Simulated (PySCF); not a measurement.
Input

```
{"job": {"kind": "nmr", "xc": "PBE0", "basis": "pcSseg-1"}, "charge": 0, "multiplicity": 1}
O      3.960406    -1.131666     0.024674
C      3.463249    -0.210022    -0.572461
C      2.095452     0.163860    -0.523630
C      0.919731     0.437034    -0.437370
C     -0.458366     0.775717    -0.412186
Si    -1.422387    -0.282336    -1.713815
Cl    -0.624119     2.458664    -1.144681
C     -1.037056     0.793259     0.986800
Si    -0.870999    -0.851591     1.945308
H      4.061442     0.448103    -1.235786
H     -1.277281    -1.695118    -1.367116
H     -2.806446     0.172096    -1.620741
H     -0.827207     0.007827    -3.013065
H     -0.537240     1.577208     1.562877
H     -2.089870     1.074591     0.926265
H     -1.772298    -1.840339     1.347935
H     -1.296377    -0.573853     3.318488
H      0.510607    -1.317116     1.916849
```

Run with:

```sh
OMP_NUM_THREADS=1 python probes_run.py task.json out
```

Geometry: GFN2-xTB.

The calculation used PBE0/pcSseg-1, SCF density, gas phase, non-relativistic in PySCF.

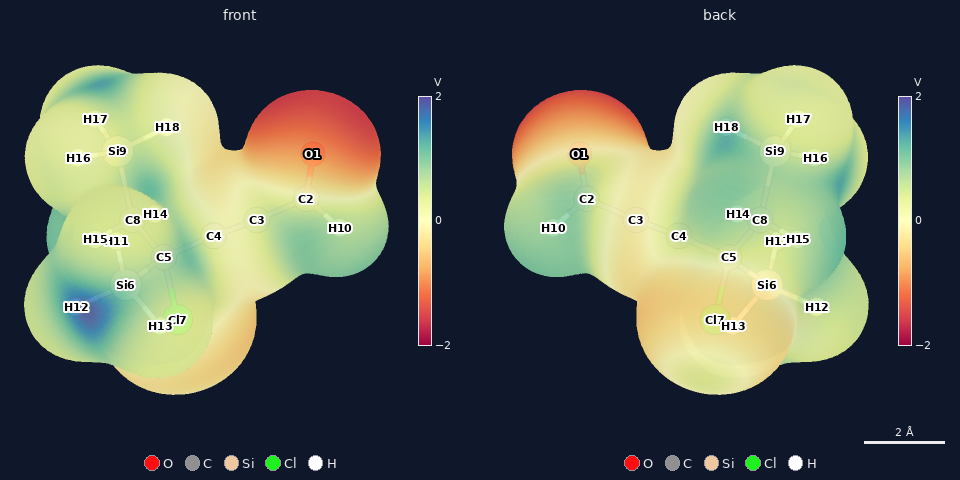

C5H9ClOSi2 (SMILES O=CC#C[C@]([SiH3])(Cl)C[SiH3]). The electrostatic potential painted on the density surface at 0.002 e/bohr³, seen from the front and from behind; the colour scale runs from red (negative) to blue (positive).

### Which sites attract a positive test charge, and which a negative one?

A positive charge is drawn to the negative regions and a negative charge to the positive ones. The most negative region (about −1.5 V) lies over O1, the most positive (about +1.8 V) over Si6. Cl7 shows a σ-hole: about +0.4 V at the tip opposite its bond, against about −0.3 V on its flanks. O1 is a likely acceptor of a hydrogen bond.

### What dipole moment does the calculation give?

Its dipole moment is 2.58 D.

Timing: the PBE0/pcSseg-1 NMR shielding run behind this (18 atoms in its input) took 2.5 min of wall time on one thread of Intel Xeon at 2.5 GHz, with a peak memory of 1.1 GiB. The host was shared with other jobs.
